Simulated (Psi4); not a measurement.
**Energy and gradient calculation of LiI**

The run: energy and gradient calculation of LiI (Lithium Iodide), multiplicity 3, SMILES [Li][I]. Method and program: HF/3-21G, UHF (Psi4 1.11).

The geometry is that of the parent species in another charge or spin state.

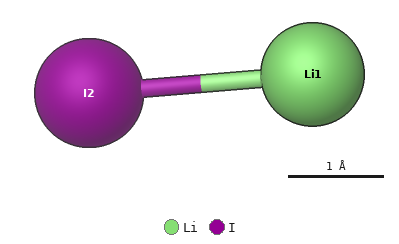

Figure 1. The input geometry (ball-and-stick view, seen at a tilt; atoms are numbered from 1 in the order of the input). Sticks mark near contacts.

Results in brief

- outcome: converged
- total energy: −6894.661983 hartree
- basis functions: 40
- largest force: 2.222 eV/Å
- ⟨S²⟩: 2.001
- dipole moment: 5.13 D
- hardware: 1 thread of Intel Xeon @ 2.50GHz (Skylake/Cascade Lake), 189 GiB of memory available, shared host
- wall time: 7.2 s
- peak memory: 0.19 GiB

The input (ili.in)
```
memory 1.6 GB

molecule m {
  0 3
  Li
  I 1 r2

  r2 = 2.391924
  units angstrom
  symmetry c1
  no_reorient
  no_com
}

set {
  reference     uhf
  puream        true
  e_convergence 1e-09
  d_convergence 1e-08
  scf_type      pk
  maxiter       100
}

e_tot = gradient('scf/3-21G')
```

Run as:
```bash
psi4 -n 1 ili.in ili.out
```

The program's output
```
Psi4 1.11 release

gradient() will perform analytic gradient computation.

   => Loading Basis Set <=

    Name: 3-21G
    Role: ORBITAL
    Keyword: BASIS

         ---------------------------------------------------------
                                   SCF
                              UHF Reference
                        1 Threads,   1525 MiB Core
         ---------------------------------------------------------

  ==> Geometry <==

    Molecular point group: c1
    Full point group: C_inf_v

    Geometry (in Angstrom), charge = 0, multiplicity = 3:

       Center              X                  Y                   Z               Mass
    ------------   -----------------  -----------------  -----------------  -----------------
         LI           0.000000000000     0.000000000000    -2.266612713866     7.016003436600
         I            0.000000000000     0.000000000000     0.125311286134   126.904471900000

  Running in c1 symmetry.

  Rotational constants: A = ************  B =      0.44318  C =      0.44318 [cm^-1]
  Rotational constants: A = ************  B =  13286.25885  C =  13286.25885 [MHz]
  Nuclear repulsion =   35.176358653757390

  Charge       = 0
  Multiplicity = 3
  Electrons    = 56
  Nalpha       = 29
  Nbeta        = 27

  ==> Algorithm <==

  SCF Algorithm Type is PK.
  DIIS enabled.
  MOM disabled.
  Fractional occupation disabled.
  Guess Type is SAD.
  Energy threshold   = 1.00e-09
  Density threshold  = 1.00e-08
  Integral threshold = 1.00e-12

  ==> Primary Basis <==

  Basis Set: 3-21G
    Blend: 3-21G
    Number of shells: 18
    Number of basis functions: 40
    Number of Cartesian functions: 42
    Spherical Harmonics?: true
    Max angular momentum: 2

  ==> Integral Setup <==

  Using in-core PK algorithm.
   Calculation information:
      Number of atoms:                   2
      Number of AO shells:              18
      Number of primitives:             42
      Number of atomic orbitals:        42
      Number of basis functions:        40

      Integral cutoff                 1.00e-12
      Number of threads:                 1

  Performing in-core PK
  Using 673220 doubles for integral storage.
  We computed 14434 shell quartets total.
  Whereas there are 14706 unique shell quartets.

  ==> DiskJK: Disk-Based J/K Matrices <==

    J tasked:                  Yes
    K tasked:                  Yes
    wK tasked:                  No
    Memory [MiB]:             1144
    Schwarz Cutoff:          1E-12

  Minimum eigenvalue in the overlap matrix is 4.8219748975E-02.
  Reciprocal condition number of the overlap matrix is 1.5420338474E-02.
    Using symmetric orthogonalization.

  ==> Pre-Iterations <==

  SCF Guess: Superposition of Atomic Densities via on-the-fly atomic UHF (no occupation information).

   -------------------------
    Irrep   Nso     Nmo
   -------------------------
     A         40      40
   -------------------------
    Total      40      40
   -------------------------

  ==> Iterations <==

                        Total Energy        Delta E     RMS |[F,P]|

   @UHF iter SAD: -6893.31756946899714   -6.89332e+03   0.00000e+00
   @UHF iter   1: -6894.64907807943837   -1.33151e+00   3.78982e-03 DIIS/ADIIS
   @UHF iter   2: -6894.66115342277499   -1.20753e-02   4.10809e-04 DIIS/ADIIS
   @UHF iter   3: -6894.66176435680245   -6.10934e-04   1.62081e-04 DIIS/ADIIS
   @UHF iter   4: -6894.66196977248273   -2.05416e-04   4.00386e-05 DIIS
   @UHF iter   5: -6894.66198278317370   -1.30107e-05   4.96592e-06 DIIS
   @UHF iter   6: -6894.66198289731165   -1.14138e-07   1.03956e-06 DIIS
   @UHF iter   7: -6894.66198290211196   -4.80031e-09   2.43651e-07 DIIS
   @UHF iter   8: -6894.66198290249395   -3.81988e-10   5.22214e-08 DIIS
   @UHF iter   9: -6894.66198290252123   -2.72848e-11   1.43073e-08 DIIS
   @UHF iter  10: -6894.66198290252123    0.00000e+00   3.80290e-09 DIIS
  Energy and wave function converged.

  ==> Post-Iterations <==

   @Spin Contamination Metric:   6.220022636E-04
   @S^2 Expected:                2.000000000E+00
   @S^2 Observed:                2.000622002E+00
   @S   Expected:                1.000000000E+00
   @S   Observed:                1.000000000E+00

    Orbital Energies [Eh]
    ---------------------

    Alpha Occupied:

       1A   -1170.079629     2A   -180.121751     3A   -168.366332
       4A   -168.362858     5A   -168.362639     6A    -37.894362
       7A    -32.789691     8A    -32.781390     9A    -32.780741
      10A    -24.237155    11A    -24.235459    12A    -24.235087
      13A    -24.229709    14A    -24.229677    15A     -7.328263
      16A     -5.468542    17A     -5.448687    18A     -5.445513
      19A     -2.506818    20A     -2.502225    21A     -2.499462
      22A     -2.483638    23A     -2.483523    24A     -2.450544
      25A     -0.938341    26A     -0.501119    27A     -0.476705
      28A     -0.452808    29A     -0.164841

    Alpha Virtual:

      30A      0.036433    31A      0.041549    32A      0.059363
      33A      0.184728    34A      0.190393    35A      0.194991
      36A      0.283689    37A      0.517136    38A      0.528695
      39A      0.550372    40A      0.652894

    Beta Occupied:

       1A   -1170.077419     2A   -180.120156     3A   -168.361892
       4A   -168.361788     5A   -168.360109     6A    -37.891542
       7A    -32.779886     8A    -32.779823     9A    -32.779286
      10A    -24.233698    11A    -24.232672    12A    -24.232316
      13A    -24.229004    14A    -24.228973    15A     -7.319910
      16A     -5.446587    17A     -5.445238    18A     -5.442283
      19A     -2.495287    20A     -2.492881    21A     -2.490215
      22A     -2.481270    23A     -2.481245    24A     -2.439576
      25A     -0.848019    26A     -0.449756    27A     -0.426532

    Beta Virtual:

      28A     -0.112242    29A      0.047193    30A      0.071753
      31A      0.073122    32A      0.086247    33A      0.219618
      34A      0.219927    35A      0.241630    36A      0.313655
      37A      0.541105    38A      0.560373    39A      0.572821
      40A      0.675058

    Final Occupation by Irrep:
              A
    DOCC [    27 ]
    SOCC [     2 ]
    NA   [    29 ]
    NB   [    27 ]

  @UHF Final Energy: -6894.66198290252123

   => Energetics <=

    Nuclear Repulsion Energy =             35.1763586537573900
    One-Electron Energy =               -9552.8918116223358084
    Two-Electron Energy =                2623.0534700660564340
    Total Energy =                      -6894.6619829025212312

  UHF NO Occupations:
  HONO-2 :   27  A 1.9997752
  HONO-1 :   28  A 1.0000000
  HONO-0 :   29  A 1.0000000
  LUNO+0 :   30  A 0.0002248
  LUNO+1 :   31  A 0.0000516
  LUNO+2 :   32  A 0.0000333
  LUNO+3 :   33  A 0.0000007

Computation Completed

Properties will be evaluated at   0.000000,   0.000000,   0.000000 [a0]

Properties computed using the SCF density matrix

 Multipole Moments:

 ------------------------------------------------------------------------------------
     Multipole            Electronic (a.u.)      Nuclear  (a.u.)        Total (a.u.)
 ------------------------------------------------------------------------------------

 L = 1.  Multiply by 2.5417464519 to convert [e a0] to [Debye]
 Dipole X            :          0.0000000            0.0000000            0.0000000
 Dipole Y            :          0.0000000            0.0000000            0.0000000
 Dipole Z            :          2.3179310           -0.2992192            2.0187118
 Magnitude           :                                                    2.0187118

 ------------------------------------------------------------------------------------

	total time  =          1 seconds =       0.02 minutes

         ------------------------------------------------------------
                                   SCF GRAD
         ------------------------------------------------------------

  ==> Geometry <==

    Molecular point group: c1
    Full point group: C_inf_v

    Geometry (in Angstrom), charge = 0, multiplicity = 3:

       Center              X                  Y                   Z               Mass
    ------------   -----------------  -----------------  -----------------  -----------------
         LI           0.000000000000     0.000000000000    -2.266612713866     7.016003436600
         I            0.000000000000     0.000000000000     0.125311286134   126.904471900000

  Nuclear repulsion =   35.176358653757390

  ==> Basis Set <==

  Basis Set: 3-21G
    Blend: 3-21G
    Number of shells: 18
    Number of basis functions: 40
    Number of Cartesian functions: 42
    Spherical Harmonics?: true
    Max angular momentum: 2

  ==> DirectJKGrad: Integral-Direct SCF Gradients <==

    Gradient:                    1
    J tasked:                  Yes
    K tasked:                  Yes
    wK tasked:                  No
    Integrals threads:           1
    Schwarz Cutoff:          1E-12

  -Total Gradient:
     Atom            X                  Y                   Z
    ------   -----------------  -----------------  -----------------
       1       -0.000000000000    -0.000000000000     0.043206616756
       2        0.000000000000     0.000000000000    -0.043206616624

	total time  =          1 seconds =       0.02 minutes

    Psi4 run time: 0:00:03.07
```
